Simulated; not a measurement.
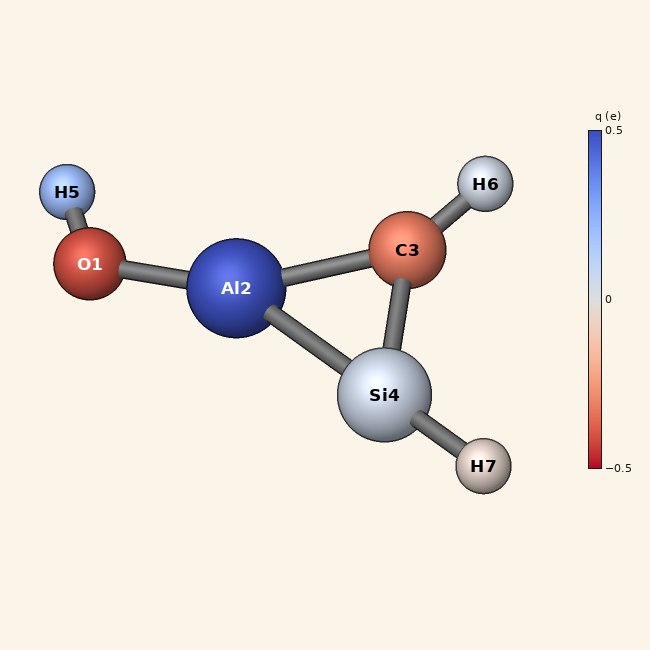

Atoms are coloured by their Mulliken charges. The geometry was computed by an optimisation with PBE-D4/def2-SVP. No frequency run is at hand to confirm it as a minimum. Level of theory: RKS PBE-D4/def2-SVP.

List the Mulliken charges.

```
atom  value (e)
  O1      −0.40
 Al2       0.48
  C3      −0.31
 Si4       0.05
  H5       0.19
  H6       0.04
  H7      −0.04
```

Mulliken values depend strongly on the basis set and can even reverse the polarity of a bond.

Cost: the run behind this (7 atoms in its input) needed 6.5 s of wall time on 2 threads of Arm Neoverse V2. The host was shared, and the program was a development build.
